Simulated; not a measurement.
```sh
dft run in.yaml --threads 2 --pin off --events-out ev --progress --plain --max-ram 4352MiB
```

```yaml
crystal:
  periodic: [false, false, false]
  atoms:
    - {symbol: C, position_ang: [1.088607, 0.609315, -2.144298]}
    - {symbol: B, position_ang: [0.129630, 0.541443, -1.156989]}
    - {symbol: S, position_ang: [-1.127397, 0.546623, -0.033528]}
    - {symbol: C, position_ang: [-0.542983, -0.452401, 1.353774]}
    - {symbol: H, position_ang: [1.847823, 0.653757, -2.907048]}
    - {symbol: H, position_ang: [-1.269122, -1.260538, 1.471439]}
    - {symbol: H, position_ang: [0.459336, -0.833988, 1.184105]}
    - {symbol: H, position_ang: [-0.585885, 0.195789, 2.232535]}
basis:
  gaussian: {orbitals: def2-TZVPP}
total_charge: 1
hamiltonian: {xc: {name: B3LYP}, dispersion: d4}
```

Describe the molecule in this file.

Formula C2H4BS(+). SMILES: `[CH+]=BSC`. It has no ring. This geometry has Cs symmetry. Coordination: 1 C linear; 1 B linear; 1 S bent; 1 C tetrahedral.

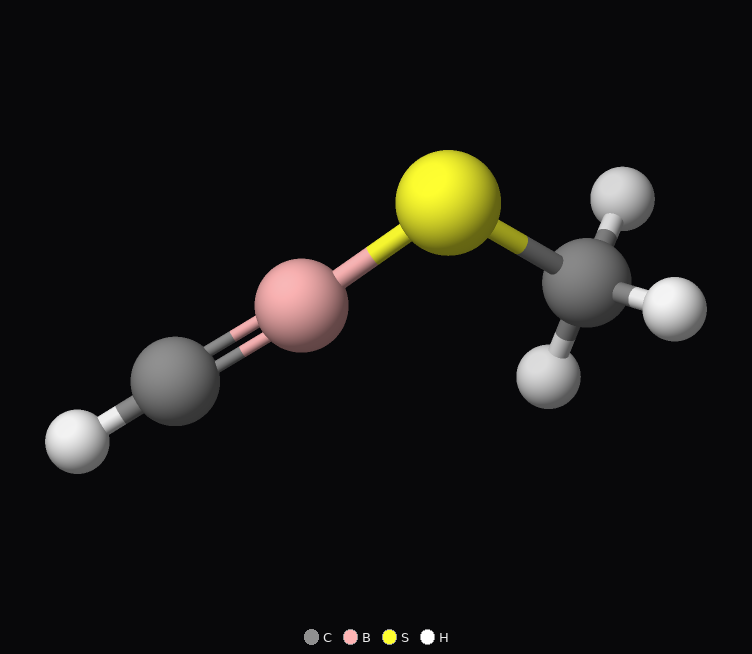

Time and hardware: the B3LYP-D4/def2-TZVPP run behind this (8 atoms in its input) took 3.5 s of wall time on 2 threads of Arm Neoverse V1. The host was shared, and the program was a development build.
